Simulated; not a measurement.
**Molecular dynamics of C$_{21}$H$_{15}$N$_{3}$**

The run: molecular dynamics of C$_{21}$H$_{15}$N$_{3}$ (2,4,6-triphenyltriazine). Method and program: RKS PBE, rpa/6-31G*.

The geometry comes from this level: r2SCAN-D4/def2-SVP.

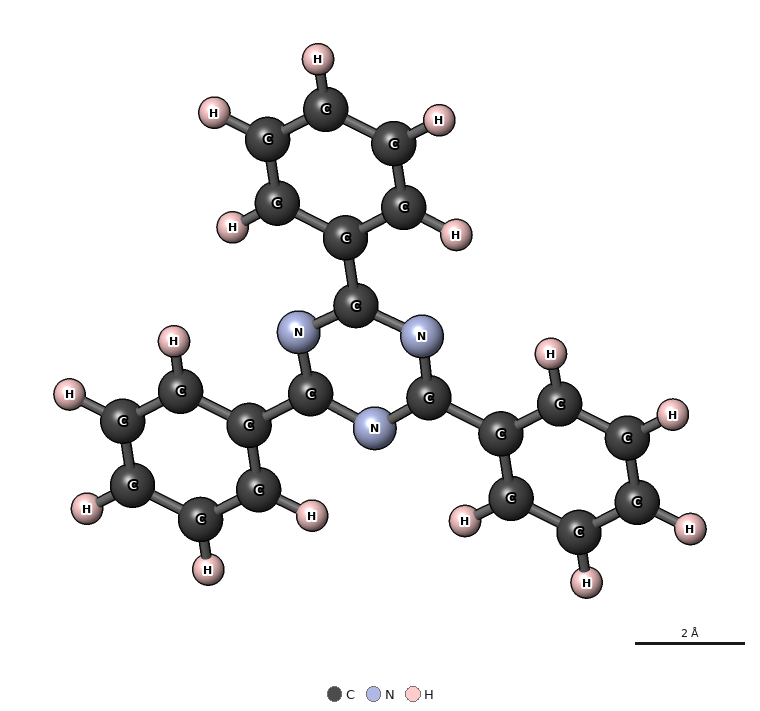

**Figure 1.** The structure as given in the input (ball-and-stick view, seen at a tilt).

### What the run reported

- outcome: refused by the program
- hardware: 2 CPU threads and a GPU, shared host

### What went wrong

The program refused the input: “forces are implemented only for Hartree–Fock and Kohn–Sham states of molecules, for MP2, coupled cluster and FCI on these and for active spaces without a correction or with SC-NEVPT2: ask for no forces”

### The input
```yaml
crystal:
  periodic: [false, false, false]
  atoms:
    - {symbol: C, position_ang: [-2.058511, 5.202273, 0.110634]}
    - {symbol: C, position_ang: [-0.676795, 4.997394, 0.024562]}
    - {symbol: C, position_ang: [-0.161699, 3.701889, -0.003400]}
    - {symbol: C, position_ang: [-1.026995, 2.595255, 0.054974]}
    - {symbol: C, position_ang: [-0.482516, 1.219242, 0.025739]}
    - {symbol: N, position_ang: [0.846761, 1.071746, -0.060477]}
    - {symbol: C, position_ang: [1.294668, -0.191183, -0.084020]}
    - {symbol: C, position_ang: [2.755842, -0.407010, -0.179404]}
    - {symbol: C, position_ang: [3.632342, 0.690483, -0.242942]}
    - {symbol: C, position_ang: [5.008573, 0.484835, -0.333151]}
    - {symbol: C, position_ang: [5.524152, -0.815910, -0.360786]}
    - {symbol: C, position_ang: [4.656794, -1.912370, -0.297733]}
    - {symbol: C, position_ang: [3.279874, -1.711379, -0.207560]}
    - {symbol: N, position_ang: [0.502944, -1.271032, -0.026728]}
    - {symbol: C, position_ang: [-0.812294, -1.027963, 0.058289]}
    - {symbol: C, position_ang: [-1.728929, -2.188184, 0.124473]}
    - {symbol: C, position_ang: [-3.117995, -1.990558, 0.215177]}
    - {symbol: C, position_ang: [-3.979684, -3.085107, 0.277545]}
    - {symbol: C, position_ang: [-3.465527, -4.386420, 0.250148]}
    - {symbol: C, position_ang: [-2.083818, -4.589562, 0.159971]}
    - {symbol: C, position_ang: [-1.218447, -3.497941, 0.097378]}
    - {symbol: N, position_ang: [-1.349862, 0.199373, 0.087238]}
    - {symbol: C, position_ang: [-2.414163, 2.807548, 0.141420]}
    - {symbol: C, position_ang: [-2.924912, 4.104787, 0.168844]}
    - {symbol: H, position_ang: [-2.460993, 6.219463, 0.132354]}
    - {symbol: H, position_ang: [0.001745, 5.854151, -0.020987]}
    - {symbol: H, position_ang: [0.913267, 3.522204, -0.070410]}
    - {symbol: H, position_ang: [3.211508, 1.697812, -0.220173]}
    - {symbol: H, position_ang: [5.685187, 1.342913, -0.382344]}
    - {symbol: H, position_ang: [6.604271, -0.975470, -0.431647]}
    - {symbol: H, position_ang: [5.058213, -2.929684, -0.319209]}
    - {symbol: H, position_ang: [2.587588, -2.554324, -0.157508]}
    - {symbol: H, position_ang: [-3.500567, -0.968034, 0.235377]}
    - {symbol: H, position_ang: [-5.059408, -2.924623, 0.348023]}
    - {symbol: H, position_ang: [-4.143097, -5.244110, 0.299160]}
    - {symbol: H, position_ang: [-1.680337, -5.606059, 0.138441]}
    - {symbol: H, position_ang: [-0.137661, -3.636652, 0.026792]}
    - {symbol: H, position_ang: [-3.074395, 1.938969, 0.185936]}
    - {symbol: H, position_ang: [-4.005144, 4.263250, 0.236023]}
basis:
  gaussian: {orbitals: "6-31G*"}
hamiltonian: {xc: {name: PBE}}
correlation: {method: rpa}
md: {timestep: 1 fs, n_steps: 25, ensemble: nve, temperature: 1000, initial_velocities: maxwell_boltzmann, seed: 491}
scf: {omitted_lower_state_checks: [starts]}
```

Command:
```bash
dft run in.yaml --threads 2 --pin off --events-out ev --progress --plain --max-ram 32768MiB --backend cuda --devices 0, --max-vram 18GiB
```

### What the program printed
```
Error: forces are implemented only for Hartree–Fock and Kohn–Sham states of molecules, for MP2, coupled cluster and FCI on these and for active spaces without a correction or with SC-NEVPT2: ask for no forces
```

Timing: the run behind this (39 atoms in its input) lasted 0.05 s of wall time on one NVIDIA H100 GPU, with 2 threads of AMD EPYC 7R13. The machine and GPU were shared with other jobs. The program was a development build.
